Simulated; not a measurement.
# ZrC seen along its three axes

ZrC, tetragonal, space group P4/nmm (No. 129); a = 4.258 Å and c = 2.786 Å. Cell and atoms were relaxed with LDA.

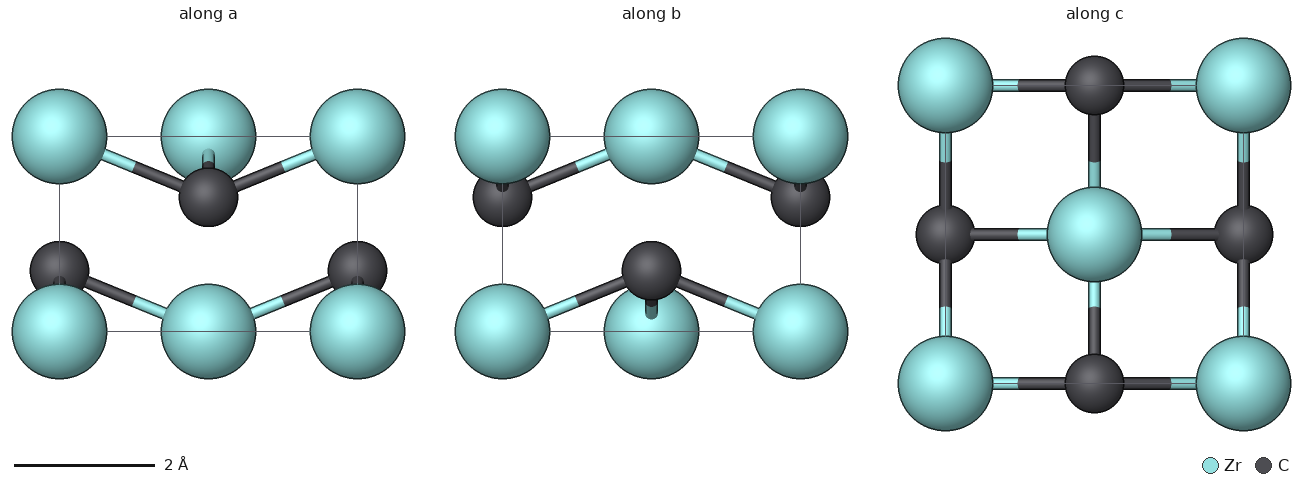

Down c the outline of the cell is a square, 4.26 Å on a side. The other two views show the cell's height c = 2.79 Å.

Atoms that lie behind one another merge in such a view: the 14 balls drawn show at 9 places down a, 9 places down b and 9 places down c.

This arrangement was built for the calculation; it isn't taken from a measured crystal.

Run time: 18 s on 4 threads of Arm Neoverse V2, shared host (cell relaxation, LDA, ZrC, 4 atoms, k-mesh 12×10×10, cutoff 420 eV).
